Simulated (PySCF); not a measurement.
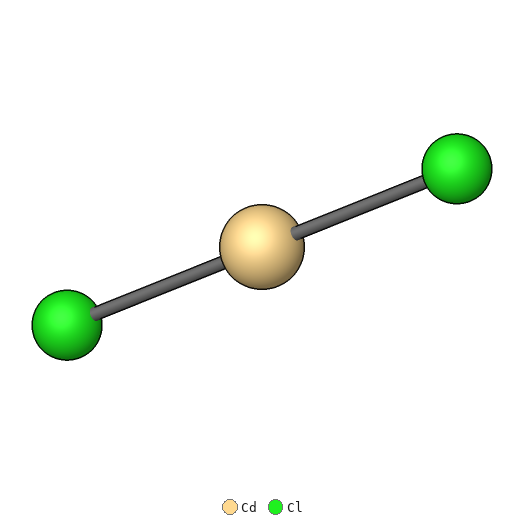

Harmonic vibrations computed with RKS-based PBE0, Cd def2-TZVP with ECP28, Cl def2-TZVP; scalar-relativistic core potentials; density fitting (PySCF 2.14.0) at a stationary point of the same level.

Q: Minimum or transition state?

A: A minimum: no imaginary frequency, and the lowest mode lies at 86 cm⁻¹.

Q: List the wavenumbers.

A: 4 modes: 86, 86, 332, 423 cm⁻¹.

Timing: the PySCF run behind this (3 atoms in its input) took 11 s of wall time on 4 threads (processor not recorded).
